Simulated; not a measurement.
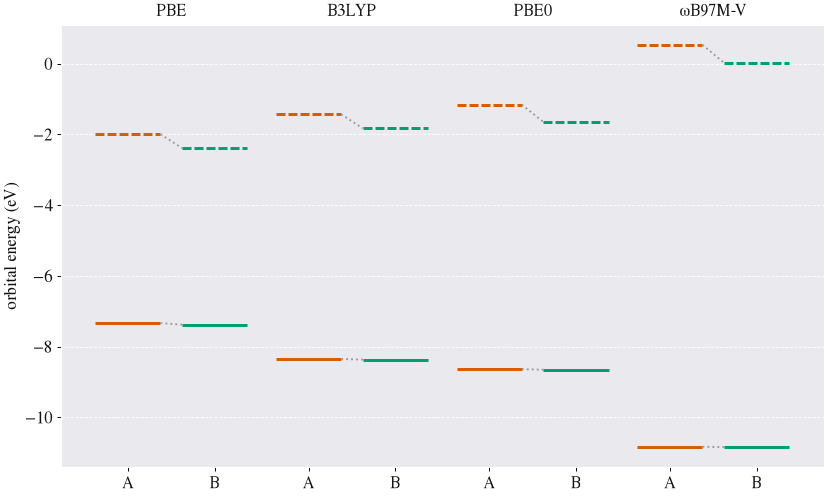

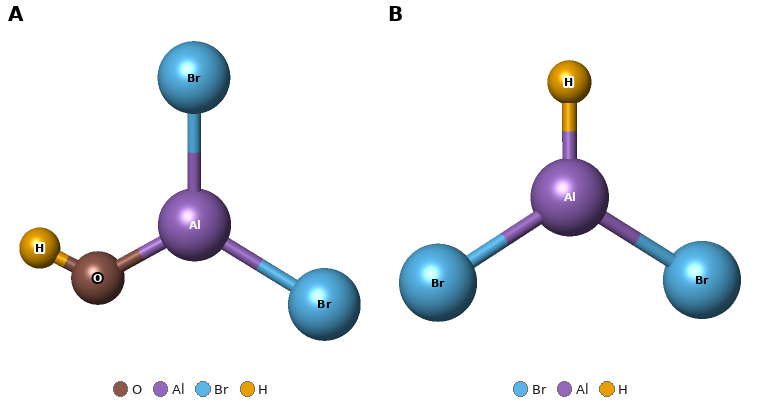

One change: A, AlHOBr₂ (SMILES [OH][Al]([Br])[Br]), becomes B, AlHBr₂ (SMILES [Br][AlH][Br]). OH on Al is replaced by H. HOMO (solid) and LUMO (dashed) computed in def2-TZVPP at PBE0-D4/def2-TZVP geometries, both minima by their frequencies, gas phase. Empty levels above zero depend strongly on the basis.

What does the change do to HOMO and LUMO?

PBE: the HOMO falls by 0.05 eV, the LUMO falls by 0.40 eV, and the separation goes from 5.34 to 4.99 eV. B3LYP: the HOMO falls by 0.02 eV, the LUMO falls by 0.40 eV, and the separation goes from 6.92 to 6.54 eV. PBE0: the HOMO falls by 0.02 eV, the LUMO falls by 0.49 eV, and the separation goes from 7.48 to 7.00 eV. ωB97M-V: the HOMO hardly moves, the LUMO falls by 0.51 eV, and the separation goes from 11.37 to 10.87 eV.

Do the functionals agree on the effect?

They agree on the direction for both levels; the HOMO shift lies between −0.05 and −0.01 eV and the LUMO shift between −0.51 and −0.40 eV, while the separations themselves differ by up to 6.0 eV between functionals.
